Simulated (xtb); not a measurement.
## Geometry relaxation of C$_{2}$H$_{6}$FNSi (charge +1) (part 1 of 4)

The run: geometry relaxation of C$_{2}$H$_{6}$FNSi, charge +1, multiplicity 2. Method and program: GFN-FF (xtb 6.7.1).

The geometry comes from this level: RDKit embedding + UFF.

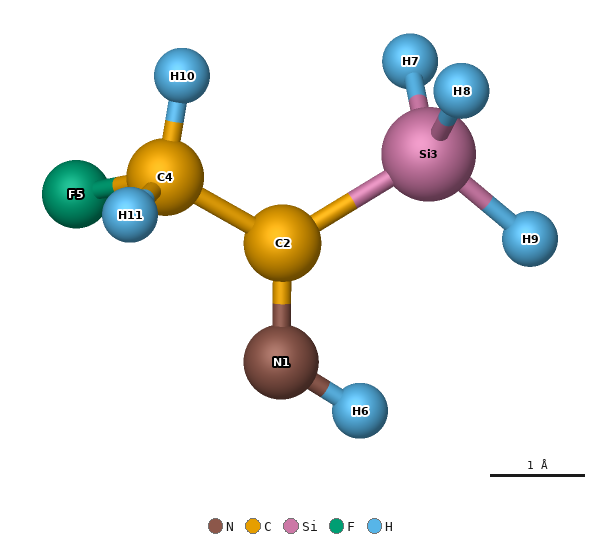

Fig. 1: The input geometry (ball-and-stick view, seen at a tilt; atoms are numbered from 1 in the order of the input). Bond lengths as drawn: C–C 1.50 Å, C–F 1.38 Å, C–H 1.11 Å, C–N 1.28 Å, C–Si 1.86 Å, H–N 1.03 Å and H–Si 1.47 Å.

Input
```python
import subprocess
from rdkit import Chem
from rdkit.Chem import AllChem

m = Chem.AddHs(Chem.MolFromSmiles("N=C([SiH3])CF"))
AllChem.EmbedMolecule(m, randomSeed=628)
AllChem.UFFOptimizeMolecule(m)
Chem.MolToXYZFile(m, "conf.xyz")
run = subprocess.run(["xtb", "conf.xyz", "--opt", "normal", "-c", "1", "-u", "1", "-v", "--dipole", "--gfnff"], capture_output=True, text=True)
print(run.stdout)
```

File conf.xyz
```
11

N     -0.513590   -1.099504   -1.242796
C     -0.277003   -0.265269   -0.294757
Si     1.466431    0.083809    0.235899
C     -1.421479    0.417798    0.389394
F     -2.122162    1.181538   -0.525730
H      0.247292   -1.591241   -1.734140
H      1.743645    1.519145    0.078616
H      1.628889   -0.292455    1.647911
H      2.408858   -0.688813   -0.587392
H     -1.059991    1.078256    1.205602
H     -2.100891   -0.343265    0.827394
```

Launched with:
```bash
python calc.py
```

Log
```
* xtb version 6.7.1
$$$$$$$$$$$$$$$$$$$$$$$$$$$$$$$$$$$$$$$$$$$$$$$$$$$$$$$$$$$$$$$$$$$$$$$$
 CONSTRAINTS & SCANS: DEBUG SECTION
$$$$$$$$$$$$$$$$$$$$$$$$$$$$$$$$$$$$$$$$$$$$$$$$$$$$$$$$$$$$$$$$$$$$$$$$
   ID    Z sym.   atoms
    1    7 N      1
    2    6 C      2, 4
    3   14 Si     3
    4    9 F      5
    5    1 H      6-11
$$$$$$$$$$$$$$$$$$$$$$$$$$$$$$$$$$$$$$$$$$$$$$$$$$$$$$$$$$$$$$$$$$$$$$$$

           -------------------------------------------------
          |                Calculation Setup                |
           -------------------------------------------------

          program call               : xtb conf.xyz --opt normal -c 1 -u 1 -v --dipole --gfnff
          coordinate file            : conf.xyz
          xtbhome directory          : .
          path for xtb               : [file]
          xcontrol input file        : conf.xyz
          omp threads                :                     1

          entering GFN-FF setup routine... 11

          ==================== Thresholds ====================
          CN  :   150.00000
          rep :   500.00000
          disp:  2500.00000
          HB1 :   250.00000
          HB2 :   450.00000

          Pauling EN used:
          Z : 1  EN :  2.20
          Z : 6  EN :  2.55
          Z : 7  EN :  3.04
          Z : 9  EN :  3.98
          Z :14  EN :  1.90
          electric field strengths (au): 0.000

           -------------------------------------------------
          |           Force Field Initialization            |
           -------------------------------------------------

          distances ...
          ----------------------------------------
          generating topology and atomic info file ...
          pair mat ...
          computing topology distances matrix with Floyd-Warshall algo ...
          making topology EEQ charges ...
          #fragments for EEQ constrain: 1
          ----------------------------------------
          generating topology and atomic info file ...
          pair mat ...
          computing topology distances matrix with Floyd-Warshall algo ...
          making topology EEQ charges ...
          #fragments for EEQ constrain: 1
          rings ...
          # BATM   58
          # H in HB   6
          iterative Hueckel run to get P ...
Hueckel system :  1 charge :   0 ndim/Nel :    2    2   eps(HOMO/LUMO)   -2.514927    0.000000

  atom   neighbors  erfCN metchar sp-hybrid imet pi  qest     coordinates
    1  N       2    1.96   0.00         2    0    1  -0.167   -0.970544   -2.077761   -2.348544
    2  C       3    2.78   0.00         2    0    1   0.087   -0.523460   -0.501286   -0.557010
    3  Si      4    3.48   0.05         3    0    0   0.143    2.771153    0.158376    0.445785
    4  C       4    3.49   0.00         3    0    0   0.027   -2.686206    0.789524    0.735848
    5  F       1    0.98   0.00         0    0    0  -0.100   -4.010305    2.232783   -0.993486
    6  H       1    0.98   0.00         0    0    0   0.255    0.467314   -3.007010   -3.277050
    7  H       1    0.96   0.01         0    0    0   0.138    3.295012    2.870768    0.148563
    8  H       1    0.96   0.01         0    0    0   0.138    3.078154   -0.552660    3.114100
    9  H       1    0.96   0.01         0    0    0   0.138    4.552082   -1.301668   -1.110010
   10  H       1    0.97   0.01         0    0    0   0.170   -2.003093    2.037609    2.278258
   11  H       1    0.97   0.01         0    0    0   0.170   -3.970109   -0.648677    1.563548

molecular fragment  # atoms  topo charge
       1            11             1.000

          #atoms :   11
          #bonds :   10

 bond atoms        type  in ring    R      R0    piBO    fqq  kbond(tot)  alp
N  C      1    2      2    0     1.285   1.131   0.994   1.047  -0.319   0.519
N  H      1    6      1    0     1.031   0.861   0.000   1.047  -0.190   0.559
C  Si     2    3      1    0     1.856   1.746   0.000   1.000  -0.114   0.525
C  C      2    4      1    0     1.498   1.331   0.000   1.004  -0.161   0.475
Si H      3    7      1    0     1.470   1.374   0.000   1.000  -0.114   0.478
Si H      3    8      1    0     1.470   1.374   0.000   1.000  -0.114   0.478
Si H      3    9      1    0     1.471   1.374   0.000   1.000  -0.114   0.478
C  F      4    5      1    0     1.383   1.239   0.000   1.044  -0.133   0.710
C  H      4   10      1    0     1.110   0.976   0.000   1.000  -0.161   0.482
C  H      4   11      1    0     1.110   0.976   0.000   1.000  -0.161   0.482
          #angl  :   16

 angle atoms        phi0    phi      FC  pi rings
    1    6    2   115.000 121.712   0.216 F   0
    2    3    1   120.000 120.411   0.110 F   0
    2    4    1   120.000 119.495   0.245 F   0
    2    4    3   120.000 120.093   0.110 F   0
    3    7    2    95.000 109.282   0.178 F   0
    3    8    2    95.000 109.288   0.178 F   0
    3    8    7    90.000 109.374   0.150 F   0
    3    9    2    95.000 110.070   0.178 F   0
    3    9    7    90.000 109.399   0.150 F   0
    3    9    8    90.000 109.412   0.150 F   0
    4    5    2   109.500 109.678   0.318 F   0
    4   10    2   109.500 110.987   0.252 F   0
    4   10    5   109.500 108.840   0.263 F   0
    4   11    2   109.500 109.578   0.252 F   0
    4   11    5   109.500 109.247   0.263 F   0
    4   11   10   108.600 108.478   0.210 F   0
 torsion atoms        nrot   rings    phi0    phi      FC
    1    2    6    3   2      0     180.000   0.256   0.502
    1    2    6    4   2      0     180.000 179.760   1.547
    2    3    1    7   3      0     180.000 121.267   0.018
    2    3    1    8   3      0     180.000 119.079   0.018
    2    3    1    9   3      0     180.000   1.104   0.018
    2    3    4    7   3      0     180.000  59.232   0.020
    2    3    4    8   3      0     180.000  60.423   0.020
    2    3    4    9   3      0     180.000 179.395   0.020
    2    4    1    5   3      0     180.000  61.678   0.011
    2    4    1   10   3      0     180.000 178.023   0.060
    2    4    1   11   3      0     180.000  58.240   0.060
    2    4    3    5   3      0     180.000 118.816   0.003
    2    4    3   10   3      0     180.000   1.482   0.017
    2    4    3   11   3      0     180.000 121.266   0.017
 out-of-plane atoms          phi0    phi      FC
    2    1    4    3          0.000   0.428   0.758
          #tors  :   15
          #nmol  :   1
          #optfrag :   1

 GFN-FF setup done.

           -------------------------------------------------
          |                   G F N - F F                   |
          |          A general generic force-field          |
          |                  Version 1.0.3                  |
           -------------------------------------------------
          Number of HB bonds (bound hydrogen)     28
          Number of HB bonds (unbound hydrogen)   8
          Number of XB bonds                      0

 E+G (total)                   0 d,  0 h,  0 min,  0.000 sec
 distance/D3 list               ...        0 min,  0.000 sec (  0.853%)
 non bonded repulsion           ...        0 min,  0.000 sec (  5.028%)
 dCN                            ...        0 min,  0.000 sec (  8.277%)
 EEQ energy and q               ...        0 min,  0.000 sec ( 10.715%)
 D3                             ...        0 min,  0.000 sec (  9.315%)
 EEQ gradient                   ...        0 min,  0.000 sec (  1.847%)
 bonds                          ...        0 min,  0.000 sec ( 12.665%)
 bend and torsion               ...        0 min,  0.000 sec ( 11.589%)
 bonded ATM                     ...        0 min,  0.000 sec (  3.758%)
 HB/XB (incl list setup)        ...        0 min,  0.000 sec ( 28.844%)

         :::::::::::::::::::::::::::::::::::::::::::::::::::::
         ::                     SUMMARY                     ::
         :::::::::::::::::::::::::::::::::::::::::::::::::::::
         :: total energy              -0.102045756767 Eh    ::
         :: gradient norm              0.067991438521 Eh/a0 ::
         ::.................................................::
         :: bond energy               -1.525880139951 Eh    ::
         :: angle energy               0.018159298688 Eh    ::
         :: torsion energy             0.000271462585 Eh    ::
         :: repulsion energy           0.061383872733 Eh    ::
         :: electrostat energy         1.349621772747 Eh    ::
         :: dispersion energy         -0.004435881650 Eh    ::
         :: HB energy                 -0.000000686688 Eh    ::
         :: XB energy                  0.000000000000 Eh    ::
         :: bonded atm energy         -0.001165455231 Eh    ::
         :: external energy            0.000000000000 Eh    ::
         :: add. restraining           0.000000000000 Eh    ::
         :: total charge               1.000000000000 e     ::
         ::.................................................::
         :: atomisation energy         0.000000000000 Eh    ::
         :::::::::::::::::::::::::::::::::::::::::::::::::::::

      -----------------------------------------------------------
     |                   =====================                   |
     |                        A N C O P T                        |
     |                   =====================                   |
     |               Approximate Normal Coordinate               |
     |                Rational Function Optimizer                |
      -----------------------------------------------------------

          ...................................................
          :                      SETUP                      :
          :.................................................:
          :   optimization level            normal          :
          :   max. optcycles                   200          :
          :   ANC micro-cycles                  20          :
          :   degrees of freedom                27          :
          :.................................................:
          :   RF solver                   davidson          :
          :   write xtbopt.log                true          :
          :   linear?                        false          :
          :   energy convergence         0.5000000E-05 Eh   :
          :   grad. convergence          0.1000000E-02 Eh/α :
          :   maximum RF displ.          1.0000000          :
          :   Hlow (freq-cutoff)         0.1000000E-01      :
          :   Hmax (freq-cutoff)         5.0000000          :
          :   S6 in model hess.         20.0000000          :
          ...................................................

generating ANC from exact Hessian ...
Using GFN-FF Lindh-Hessian
 Shifting diagonal of input Hessian by    1.0277651564399236E-002
 Lowest  eigenvalues of input Hessian
    0.010000    0.000000    0.000000    0.000000    0.000000    0.000000
    0.000000    0.017133    0.025220    0.036210    0.040981    0.048352
    0.056971    0.072246    0.075247    0.080980    0.132262    0.153004
 Highest eigenvalues
    0.842593    1.287146    1.391614    1.673922    1.968393    2.247026

........................................................................
.............................. CYCLE    1 ..............................
........................................................................
     iter. time                 ...        0 min,  0.000 sec
 * total energy  :    -0.1020458 Eh     change        0.0000000E+00 Eh
   gradient norm :     0.0679914 Eh/α   predicted     0.0000000E+00 (   0.00%)
   displ. norm   :     0.1261691 α      lambda       -0.5051068E-02
   maximum displ.:     0.0648346 α      in ANC's #18, #5, #12, ...

........................................................................
.............................. CYCLE    2 ..............................
........................................................................
     iter. time                 ...        0 min,  0.000 sec
 * total energy  :    -0.1056790 Eh     change       -0.3633280E-02 Eh
   gradient norm :     0.0307012 Eh/α   predicted    -0.2565738E-02 ( -29.38%)
   displ. norm   :     0.1328273 α      lambda       -0.1937815E-02
   maximum displ.:     0.0728074 α      in ANC's #5, #2, #18, ...

........................................................................
.............................. CYCLE    3 ..............................
........................................................................
     iter. time                 ...        0 min,  0.000 sec
 * total energy  :    -0.1067071 Eh     change       -0.1028084E-02 Eh
   gradient norm :     0.0084532 Eh/α   predicted    -0.9860034E-03 (  -4.09%)
   displ. norm   :     0.0695027 α      lambda       -0.1777880E-03
   maximum displ.:     0.0549728 α      in ANC's #2, #5, #3, ...

........................................................................
.............................. CYCLE    4 ..............................
........................................................................
     iter. time                 ...        0 min,  0.000 sec
 * total energy  :    -0.1068516 Eh     change       -0.1444346E-03 Eh
   gradient norm :     0.0041766 Eh/α   predicted    -0.8932320E-04 ( -38.16%)
   displ. norm   :     0.1739453 α      lambda       -0.2611457E-03
   maximum displ.:     0.1503876 α      in ANC's #2, #5, #3, ...

........................................................................
.............................. CYCLE    5 ..............................
........................................................................
     iter. time                 ...        0 min,  0.000 sec
 * total energy  :    -0.1070170 Eh     change       -0.1654364E-03 Eh
   gradient norm :     0.0049288 Eh/α   predicted    -0.1345243E-03 ( -18.69%)
   displ. norm   :     0.1324918 α      lambda       -0.9749812E-04
   maximum displ.:     0.1228958 α      in ANC's #2, #5, #3, ...

........................................................................
.............................. CYCLE    6 ..............................
........................................................................
     iter. time                 ...        0 min,  0.000 sec
 * total energy  :    -0.1070968 Eh     change       -0.7977924E-04 Eh
   gradient norm :     0.0058818 Eh/α   predicted    -0.4960592E-04 ( -37.82%)
   displ. norm   :     0.1313738 α      lambda       -0.1195403E-03
   maximum displ.:     0.1234244 α      in ANC's #2, #3, #4, ...
```

Timing: the xtb run behind this (11 atoms in its input) took 0.19 s of wall time on one thread of Arm Neoverse V2. The host was shared, so the time is rough.
